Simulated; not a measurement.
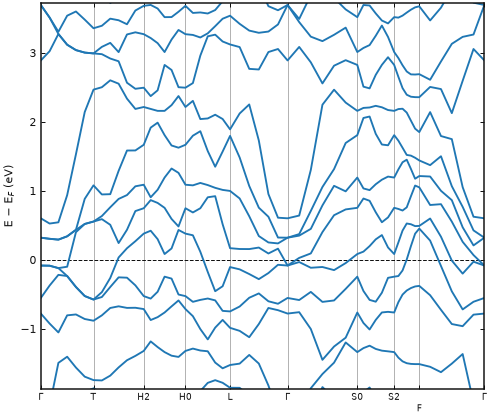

(Drawn from a calculation with the program.)

Band structure. Energies are counted from the Fermi level. The path runs straight from each named point to the next. The path has few k points, so lines between them are rough.

### Which Bravais lattice do the labels of the path belong to?

A rhombohedral lattice: the path Γ–T–H2–H0–L–Γ–S0–S2–F–Γ runs through the special points of its Brillouin zone.

This input was run:

```
crystal:
  lattice:
    - [2.426626, 4.203036, 0.0]
    - [-2.426626, 4.203036, 0.0]
    - [0.0, -2.802024, 4.369317]
  atoms:
    - { symbol: Ca, position: [0.5, 0.5, 0.5] }
    - { symbol: Rh, position: [0.0, 0.0, 0.0] }
    - { symbol: B, position: [0.2352, 0.8902, 0.7615] }
    - { symbol: B, position: [0.6361, 0.2352, 0.7615] }
    - { symbol: B, position: [0.8902, 0.6361, 0.7615] }
    - { symbol: B, position: [0.7648, 0.1098, 0.2385] }
    - { symbol: B, position: [0.3639, 0.7648, 0.2385] }
    - { symbol: B, position: [0.1098, 0.3639, 0.2385] }
  symmetry: { tolerance: 0.0003 }
kpoints:
  mp_grid: { grid: [6, 6, 6], shift: [0, 0, 0] }
  band_path:
    path:
      - [0.0, 0.0, 0.0]
      - [0.0, 0.0, -0.5]
      - [0.26478992, -0.26478992, -0.5]
      - [0.47042015, -0.26478992, -0.23521008]
      - [0.0, -0.5, 0.0]
      - [0.0, 0.0, 0.0]
      - [0.36760504, -0.36760504, 0.0]
      - [0.36760504, -0.26478992, -0.36760504]
      - [0.5, 0.0, -0.5]
      - [0.0, 0.0, 0.0]
    npoints: 6
magnetization:
  spin_polarized: false
scf:
  occupations: { method: fermi_dirac }
  lower_state_search: "off"
  max_iter: 200
hamiltonian:
  pseudopotentials: { kind: paw }
  xc: pbe
basis:
  ecutwfc: 420
  fft_grid_basis: typed
output:
  forces: true
  stress: true
  eigenvalues: true
  bader: true
  populations: true
  elf: true
  write_potential: true
  volumetric_format: npy
  dos:
    e_range: [-12, 8]
    de: 0.05
    projected: { site_lists: { B: [B], Ca: [Ca], Rh: [Rh] } }
checkpoint:
  read: saved_state
```

### Metal, semiconductor or insulator?

A metal: bands cross the Fermi level along this path.

### Which levels at T lie nearest to the Fermi level?

At T the nearest levels lie 0.58 eV below and 0.55 eV above the Fermi level.

The structure was built from a prototype or by substitution, so it need not be a known phase. The atoms aren't at rest in this cell (largest force 4.5 eV/Å), so the relaxed material can differ. The cell is at 68 GPa in this functional.

Time and hardware: the run behind this (8 atoms in its input) took 1.7 min of wall time on one thread (processor not recorded). The program was a development build.
